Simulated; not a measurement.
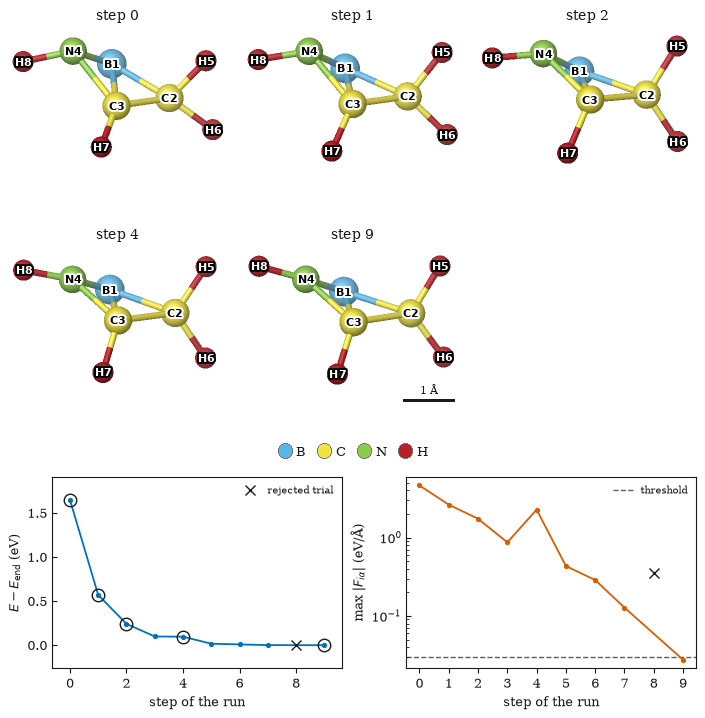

Frames of a relaxation of C₂H₄BN, marked on the history of the run. The picture is a ball-and-stick view, seen from a free direction.

It is one of the separated reactants of a reaction.

Theory: RKS PBE-D4/def2-SVP.

Input file:
```yaml
crystal:
  periodic: [false, false, false]
  atoms:
    - {symbol: B, position_ang: [-0.872808, 0.403896, -0.101719]}
    - {symbol: C, position_ang: [0.385324, 0.936500, 0.548560]}
    - {symbol: C, position_ang: [0.692578, -0.353728, 0.249816]}
    - {symbol: N, position_ang: [-0.560191, -1.021844, 0.230019]}
    - {symbol: H, position_ang: [0.145433, 1.185408, 1.550606]}
    - {symbol: H, position_ang: [1.024654, 1.798857, 0.613356]}
    - {symbol: H, position_ang: [1.610584, -0.826361, -0.099697]}
    - {symbol: H, position_ang: [-0.668087, -1.731220, -0.489509]}
basis:
  gaussian: {orbitals: def2-SVP}
hamiltonian: {xc: pbe, dispersion: d4}
relax: {f_tol: 0.03, max_steps: 250}
```

Command:
```bash
dft run in.yaml --threads 2 --pin off --events-out ev --progress --plain --max-ram 4352MiB
```

### What happens along the run?

The atom that moves furthest after the best rigid fit is H8 (0.32 Å). Largest moves by element: H 0.32 Å, N 0.24 Å, B 0.19 Å, C 0.19 Å. Among the contacts that change: B1–C2 1.513 → 1.664 Å, B1–C3 1.774 → 1.899 Å, C2–C3 1.360 → 1.467 Å, B1–N4 1.497 → 1.415 Å. Among the angles between lasting bonds that change: B1–C3–H7 149.8° → 119.6°, H5–C2–H6 83.6° → 112.7°, B1–N4–H8 119.1° → 142.5°. The energy falls by 1.648 eV in 8 accepted moves (9 points after the start). The largest force component goes from 4.6 to 0.028 eV/Å. The line search rejected the trial step at point 8 of the run. From step 0 to 1: H5 moves most (0.17 Å), energy −1.079 eV. From step 1 to 2: H7 moves most (0.18 Å), energy −0.327 eV. From step 2 to 4: N4 moves most (0.15 Å), energy −0.146 eV. From step 4 to 9: H8 moves most (0.09 Å), energy −0.097 eV.

Timing: the run behind this (8 atoms in its input) took 14 s (wall time) on 2 threads of Arm Neoverse V1. The host was shared, and the program was a development build.
